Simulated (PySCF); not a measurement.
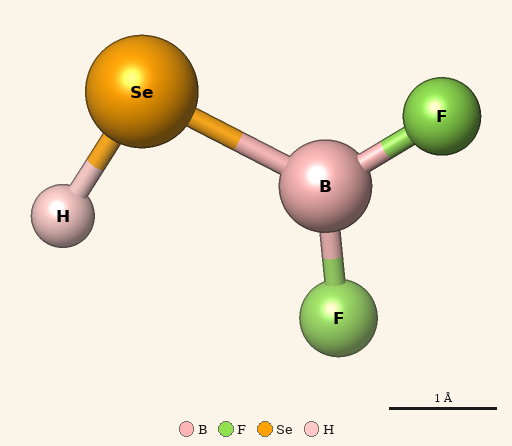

Atoms fade into the background with distance from the viewer. The computed structure is the end point of a PBE0-D4/def2-TZVP optimisation. No frequency run is at hand to confirm it as a minimum. Masses are those of the most abundant isotopes; constants are for the rigid equilibrium geometry.

### Classify the rotor and give the rotational constants (MHz).

An asymmetric top (Cs): A = 9961, B = 2670, C = 2105 MHz. Ray's parameter κ is −0.86, close to the prolate limit.

Run time: the PBE0-D4/def2-TZVP relaxation behind this (5 atoms in its input) needed 48 s of wall time on 4 threads of Intel Xeon at 2.5 GHz. The host was shared, so the time is rough.
